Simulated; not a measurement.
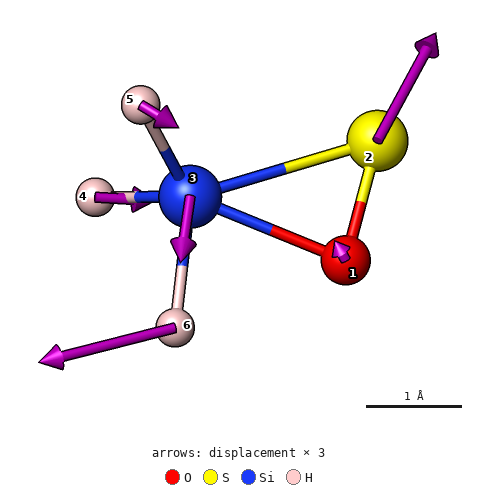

A relaxation of SiH₃SO (charge −1). The starting structure is drawn; purple arrows show the displacements, 3 times their true length. The two geometries are superimposed by the best rigid fit.

A ball-and-stick model, seen face on.

It is one of the separated reactants of a reaction.

Level of theory: RKS PBE-D4/def2-SVPD. Set-up: force threshold 0.03 eV/Å; at most 250 steps.

Q: Describe the change and its energy.

A: The largest move after the best rigid fit is that of H6, 0.52 Å. Largest moves by element: H 0.52 Å, S 0.51 Å, Si 0.26 Å, O 0.09 Å. Some distances before and after: S2–Si3 2.115 → 2.667 Å, O1–S2 1.371 → 1.825 Å, O1–Si3 1.770 → 1.677 Å, Si3–H6 1.508 → 1.534 Å. Among the angles between lasting bonds that change: O1–Si3–H6 76.4° → 103.9°, S2–O1–Si3 83.6° → 99.1°, O1–Si3–H4 125.9° → 116.1°. Over 7 geometry steps the energy falls by 4.286 eV. Largest force component: 16 eV/Å at the start, 0.0028 eV/Å at the end.

The run behind this (6 atoms in its input) needed 21 s of wall time on 2 threads of Intel Xeon Platinum 8175M. The command was `dft run in.yaml --threads 2 --pin off --events-out ev --progress --plain --max-ram 4352MiB`. The host was shared, and the program was a development build.
